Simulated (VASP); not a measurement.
# LaSi3Ru with r2SCAN: from relaxation to properties, part 3 of 6

Aim: relax LaSi3Ru with r2SCAN, compute its properties on that cell and hold them against experiment. The start is a computed cell from the Materials Project.

VASP 6.6.1; r2SCAN; plane waves and PAW (La, Si, Ru_pv).

Still holding for the runs below: This run has no spin polarisation. Its electron count is odd, so without a moment it is a metal by construction.

So far. Step 3 (Density, ELF and potential (r2SCAN)): In this run the pressure is -0.05 GPa, small enough to go on. Step 4 (Band structure (r2SCAN)): There is no gap at this level.

### Step 5. Density of states (r2SCAN)

A density of states needs more k-points than a total energy; ISMEAR = -5 takes tetrahedra, and LORBIT projects the states on the PAW spheres. The mesh is finer than in the run before.

INCAR

```
SYSTEM = LaSi3Ru
PREC = Accurate
ENCUT = 400
EDIFF = 1E-06
NELM = 100
ISMEAR = -5
SIGMA = 0.05
LREAL = .FALSE.
ALGO = Normal
METAGGA = R2SCAN
LASPH = .TRUE.
NBANDS = 33
LORBIT = 11
LWAVE = .FALSE.
LCHARG = .FALSE.
KPAR = 4
NEDOS = 2001
```

POSCAR

```
LaSi3Ru
1.0
    0.0000000000     -4.2525740404      0.0000000000
   -4.2525740404      0.0000000000      0.0000000000
    2.1262870202     -2.1262870202     -5.0089520901
La Si Ru
1 3 1
Direct
    0.9978202898      0.0021797102      0.0043594203
    0.4187652921      0.5812347079      0.1624694159
    0.2609087486      0.2390912514      0.4781825028
    0.7609087486      0.7390912514      0.4781825028
    0.6555979108      0.3444020892      0.6888041783
```

KPOINTS

```
Automatic mesh
0
Gamma
9 9 9
0 0 0
```

The projector-augmented-wave data sets are La, Si and Ru_pv (PBE family, release 64).

On the command line:

```console
$ mpirun -np 4 vasp_std
```

The log of the run:

```text
[... set-up lines as in an earlier step ...]
 entering main loop
       N       E                     dE             d eps       ncg     rms          rms(c)
DAV:   1     0.183705848348E+03    0.18371E+03   -0.14277E+04  6134   0.118E+03
DAV:   2    -0.680879927310E+02   -0.25179E+03   -0.22570E+03  5197   0.267E+02
DAV:   3    -0.932829879653E+02   -0.25195E+02   -0.23445E+02  6305   0.854E+01
DAV:   4    -0.951538286939E+02   -0.18708E+01   -0.18563E+01  8785   0.219E+01
DAV:   5    -0.951910150661E+02   -0.37186E-01   -0.37109E-01  6748   0.251E+00    0.180E+01
DAV:   6    -0.856173062764E+02    0.95737E+01   -0.99573E+00  7156   0.197E+01    0.614E+00
DAV:   7    -0.851633519283E+02    0.45395E+00   -0.33612E+00  7980   0.116E+01    0.513E+00
DAV:   8    -0.851380947069E+02    0.25257E-01   -0.34262E-01  6916   0.345E+00    0.196E+00
DAV:   9    -0.851467946772E+02   -0.87000E-02   -0.97928E-02  7523   0.178E+00    0.688E-01
DAV:  10    -0.851471659571E+02   -0.37128E-03   -0.14941E-02  8100   0.736E-01    0.176E-01
DAV:  11    -0.851476462466E+02   -0.48029E-03   -0.12638E-03  8211   0.171E-01    0.986E-02
DAV:  12    -0.851478349199E+02   -0.18867E-03   -0.50057E-04  8276   0.111E-01    0.409E-02
DAV:  13    -0.851478354013E+02   -0.48142E-06   -0.10231E-04  8516   0.534E-02    0.116E-02
DAV:  14    -0.851478371649E+02   -0.17636E-05   -0.59880E-06  7371   0.126E-02    0.461E-03
DAV:  15    -0.851478371245E+02    0.40423E-07   -0.31775E-06  6118   0.829E-03
   1 F= -.85147837E+02 E0= -.85147837E+02  d E =0.000000E+00
 -----------------------------------------------------------------------------
|                                                                             |
|           W    W    AA    RRRRR   N    N  II  N    N   GGGG   !!!           |
|           W    W   A  A   R    R  NN   N  II  NN   N  G    G  !!!           |
|           W    W  A    A  R    R  N N  N  II  N N  N  G       !!!           |
|           W WW W  AAAAAA  RRRRR   N  N N  II  N  N N  G  GGG   !            |
|           WW  WW  A    A  R   R   N   NN  II  N   NN  G    G                |
|           W    W  A    A  R    R  N    N  II  N    N   GGGG   !!!           |
|                                                                             |
|     Tetrahedron method does not include variations of the Fermi             |
|     occupations, so forces and stress will be inaccurate. We suggest        |
|     using a different smearing scheme ISMEAR = 1 or 2 for metals in         |
|     relaxations.                                                            |
|                                                                             |
 -----------------------------------------------------------------------------
```

The job ended after 97 s (4 MPI ranks of Intel Xeon Platinum 8488C (Sapphire Rapids), shared host; peak memory 1.1 GiB; 6.4 min of CPU time).

From OUTCAR (step 5):

```text
   k-points           NKPTS =     75   k-points in BZ     NKDIM =     75   number of bands    NBANDS=     33

   NELECT =      37.0000    total number of electrons

 E-fermi :   9.5151

 k-point     1 :       0.0000    0.0000    0.0000
  band No.  band energies     occupation
    ...
     14       6.6028      2.00000
     15       7.4401      2.00000
     16       7.6793      2.00000
     17       8.6920      2.00000
     18       8.6920      2.00000
     19      10.0730     -0.08543
     20      10.0730      0.00000
     21      11.4417      0.00000
     22      12.1529      0.00000
     23      12.3015      0.00000
    ...

  Total        0.0382262      0.0382262     -0.2699327      0.0000000      0.0000000      0.0000000
  in kB        0.6761163      0.6761163     -4.7743622      0.0000000      0.0000000      0.0000000
  external PRESSURE =      -1.1407099 kB  Pullay stress =       0.0000000 kB

 POSITION                                       TOTAL-FORCE (eV/Angst)
 -----------------------------------------------------------------------------------
     -0.00000     -4.25257     -0.02184         0.000000     -0.000000      0.056021
     -2.12629     -2.12629     -0.81380         0.000000     -0.000000     -0.015269
      0.00000     -2.12629     -2.39519         0.000000     -0.000000     -0.021003
     -2.12629     -4.25257     -2.39519         0.000000     -0.000000     -0.021003
     -0.00000     -4.25257     -3.45019        -0.000000      0.000000      0.001254
 -----------------------------------------------------------------------------------
    total drift:                               -0.000542      0.000542      0.005205

  FREE ENERGIE OF THE ION-ELECTRON SYSTEM (eV)
  ---------------------------------------------------
  free  energy   TOTEN  =       -85.1478371245 eV

  energy  without entropy=      -85.1478371245  energy(sigma->0) =      -85.14783712

[... 6 parts as in an earlier step ...]

[... 10 further parts left out ...]
```

With tetrahedra the forces and stress of a metal are not exact derivatives of the energy.

This step gave:

```
irreducible k-points   : 75
free energy (TOTEN)    : -85.1478 eV
Fermi energy           : 9.515 eV
pressure               : -0.1141 GPa
DOS at the Fermi level : 1.907 states/eV/cell
```

The density of states has structure finer than the step of the table below, so its rows give means over 1 eV, whole bins alone (the curve runs from -12.0 to 3.04 eV). Peaks (eV: height): total -4.0: 6.40, -3.5: 5.69, -2.0: 8.30, -1.5: 5.65; Ru d -3.9: 1.74, -3.5: 2.06, -2.0: 3.94, -1.5: 2.06; Si p -4.4: 0.902, -4.0: 1.16, -3.5: 0.888, -2.0: 0.75; La d -2.0: 0.378, -0.9: 0.407, 2.8: 0.869, 3.0: 0.753.

States under -12.0 eV and over 3.0 eV are left out. Table of density of states by energy, zero at the Fermi level; means over each step; values in states/eV/cell:

```csv
energy (eV),total,Ru d,La f,Si p,La d,Si s
-11,0.695,0.00503,9.1e-5,0.0131,0.00182,0.244
-10,1.11,0.0219,4.8e-4,0.0398,0.00968,0.381
-9,0.527,0.0170,4.3e-4,0.0233,0.00618,0.174
-8,1.49,0.0785,0.00211,0.0615,0.0216,0.503
-7,1.54,0.139,0.00483,0.0686,0.0272,0.515
-6,0.611,0.0725,0.00320,0.0264,0.00798,0.208
-5,1.44,0.276,0.00432,0.288,0.0252,0.0288
-4,3.53,1.09,0.0114,0.613,0.0865,0.0515
-3,3.15,1.17,0.0125,0.461,0.0886,0.0415
-2,4.57,2.03,0.0289,0.476,0.189,0.0539
-1,3.30,1.07,0.0501,0.366,0.213,0.0602
0,1.84,0.474,0.0655,0.213,0.125,0.0569
1,1.61,0.292,0.134,0.193,0.153,0.0427
2,2.54,0.274,0.598,0.186,0.327,0.0769
```

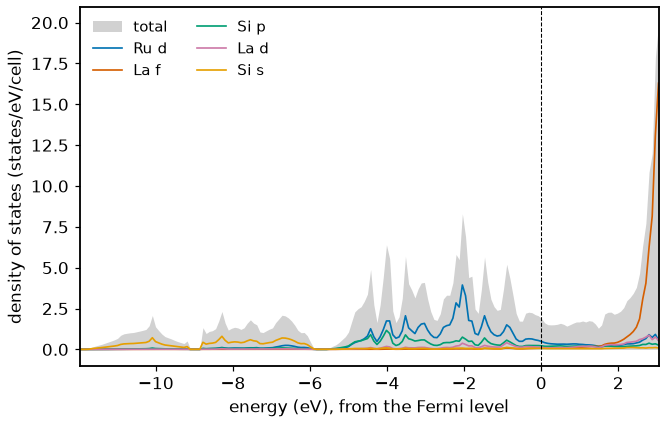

Density of states against energy.

Force by atom:

```csv
atom,x (eV/Å),y (eV/Å),z (eV/Å),size
La1,0.0000,0.0000,0.0560,0.0560
Si2,0.0000,0.0000,-0.0153,0.0153
Si3,0.0000,0.0000,-0.0210,0.0210
Si4,0.0000,0.0000,-0.0210,0.0210
Ru5,0.0000,0.0000,0.0013,0.0013
```

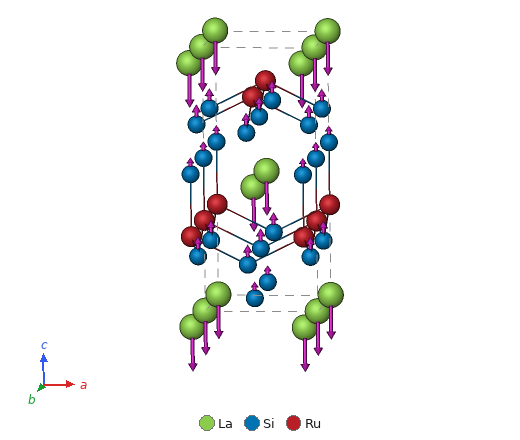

Force as arrows, the longest 0.0560 eV/Å. 1×2×1 conventional cells are drawn. Some periodic images of atoms are drawn too.

The finer mesh and the other smearing move the Fermi level by +0.06 eV from the 6×6×6 run, one measure of the sampling error in the zero of the bands above. Of the states within 0.3 eV of the Fermi level, the largest shares in the PAW spheres are Ru d 26 %, Si p 11 % and La d 6 %. The rest lies in smaller channels or between the spheres.

(Part 3 of 6 ends here.)

[Lines on the potential files, build, host, timing and source positions are cut from VASP's logs without a mark.]

[Logs are printed without paths, hosts, clocks, repeated set-up lines and the standing remarks that a program may print on its own settings, such as how far it seeks lower states.]

[Hosts, paths, dates, database ids (printed as entryN), source tags and the programs' standing remarks are cut or masked in the printed files.]

[A measured line is paired with the nearest computed mode of its activity, which favours agreement.]

[In band tables of VASP the shares of atoms and orbitals are scaled to a sum of 1 inside the atoms' spheres.]
